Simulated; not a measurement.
CH₅BO₂Si: several calculations on one system

**1. Relaxation**

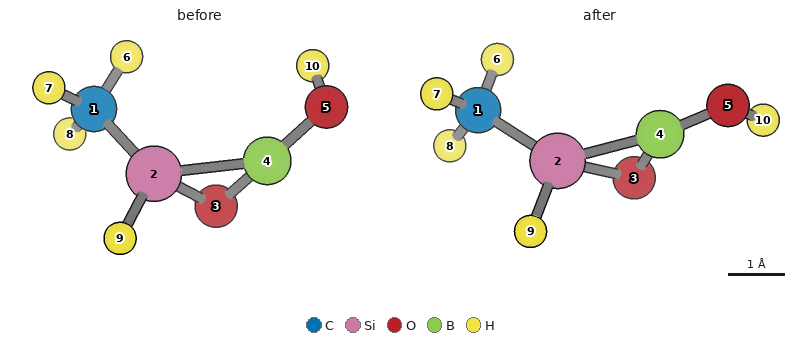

The structure of CH5BO2Si before (left) and after (right) a relaxation, at one scale.

Style: ball-and-stick. Shown at a tilt.

The run was meant to prepare an end point of a later path (torsion) calculation, from a guessed geometry; whether the relaxed structure still is that end point isn't judged here.

Level of theory: RKS PBE0/6-31G* in the program.

Input
```yaml
crystal:
  periodic: [false, false, false]
  atoms:
    - { symbol: C, position_ang: [-1.4312, -0.544, 0.1227] }
    - { symbol: Si, position_ang: [0.0927, 0.0294, 0.9577] }
    - { symbol: O, position_ang: [1.3488, -0.8205, 0.2874] }
    - { symbol: B, position_ang: [1.6794, 0.5302, -0.2486] }
    - { symbol: O, position_ang: [2.0524, 1.3811, -1.3475] }
    - { symbol: H, position_ang: [-1.4421, -0.1939, -0.9608] }
    - { symbol: H, position_ang: [-2.3179, -0.0014, 0.6012] }
    - { symbol: H, position_ang: [-1.5515, -1.5828, 0.1862] }
    - { symbol: H, position_ang: [0.2032, -0.0214, 2.4657] }
    - { symbol: H, position_ang: [1.4494, 1.1722, -2.0611] }
basis:
  gaussian: { orbitals: "6-31G*" }
hamiltonian:
  xc: pbe0
relax:
  f_tol: 0.015
  max_steps: 40
```

Command:
```bash
dft run input.yaml --threads 1 --pin off --max-ram 2048MiB --backend cpu --events-out ev --progress --plain --runs-dir out
```

### Describe what moved and what it gained.

The atom that moves furthest after the best rigid fit is H10 (1.33 Å). Largest moves by element: H 1.33 Å, O 0.61 Å, B 0.50 Å, C 0.29 Å, Si 0.26 Å. Near-neighbour distances that change, for instance: Si2–B4 2.055 → 1.896 Å, O3–B4 1.490 → 1.361 Å, Si2–O3 1.658 → 1.769 Å, B4–O5 1.439 → 1.346 Å. Among the angles between lasting bonds that change: Si2–B4–O5 142.4° → 164.6°, O3–B4–O5 150.2° → 132.1°, Si2–B4–O3 52.9° → 63.3°. Among other motions, torsion angles change about O3–B4 by about 45°. The energy falls by 47.7 kcal/mol in 14 accepted moves (17 points after the start). The largest force component goes from 4.1 to 0.0091 eV/Å. The line search rejected the trial steps at points 8, 11, 14 of the run, counted from 0.

**2. Relaxation**

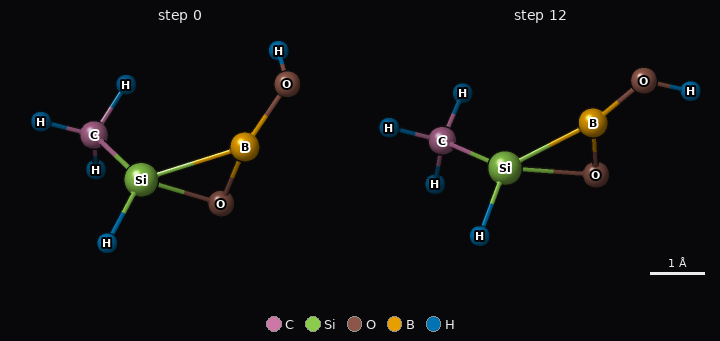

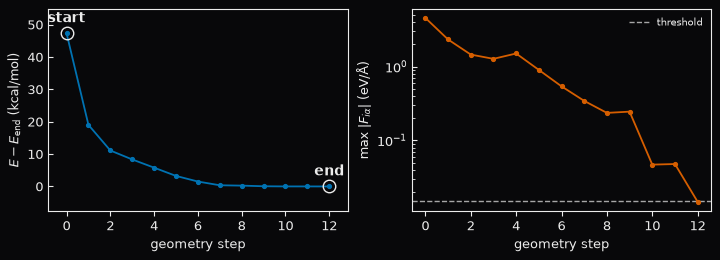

First and last geometry of a relaxation of CH₅BO₂Si, with the history of the run. Style: ball-and-stick. Shown at a tilt.

The run was meant to prepare an end point of a later path (torsion) calculation, from a guessed geometry; whether the relaxed structure still is that end point isn't judged here.

Method: RKS PBE0/6-31G*. Set-up: no spin polarisation; force threshold 0.015 eV/Å; at most 40 steps.

### Did the run converge, and what did it change?

It converged. After 12 geometry steps the energy has fallen by 47.4 kcal/mol. The largest force component goes from 4.6 to 0.015 eV/Å. The largest move after the best rigid fit is that of an H atom, 1.33 Å. Largest moves by element: H 1.33 Å, O 0.60 Å, B 0.50 Å, C 0.27 Å, Si 0.26 Å. Near-neighbour distances that change, for instance: B–Si 2.055 → 1.896 Å, B–O 1.490 → 1.361 Å, O–Si 1.658 → 1.769 Å, B–O 1.439 → 1.346 Å. Bond angles that change, for instance: Si–B–O 142.4° → 164.5°, O–B–O 150.2° → 132.2°, Si–B–O 52.9° → 63.3°. Among other motions, torsion angles change about B–O by about 45°.

**3. Path**

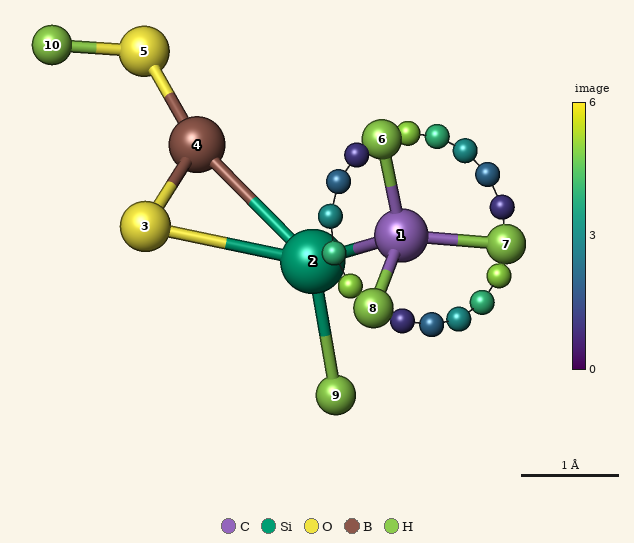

A nudged-elastic-band calculation for CH5BO2Si. Images are numbered from 0 (start) to 6 (end). The start is drawn whole; smaller spheres mark the moving atoms (H) in the later images, joined by lines and coloured by the number of the image. Style: ball-and-stick. Shown from a free direction.

Method: RKS PBE0/6-31G*. Run with 5 movable images; climbing image; force threshold 0.03 eV/Å; iteration limit 53; starting path through a guess of the saddle point.

Q: Describe the path and its energy.

A: The motion is a rotation about the C1–Si2 bond by about 120°. No bond forms or breaks between the ends. Among the angles between lasting bonds that change up to the highest image: Si2–C1–H6 111.2° → 109.0°. The two ends have the same energy, and the highest point, image 3, lies 0.035 eV above the start. The band is converged.

The run took 7.2 min on 1 thread of Arm Neoverse N1, with other jobs on the host, peak memory 0.2 GiB.
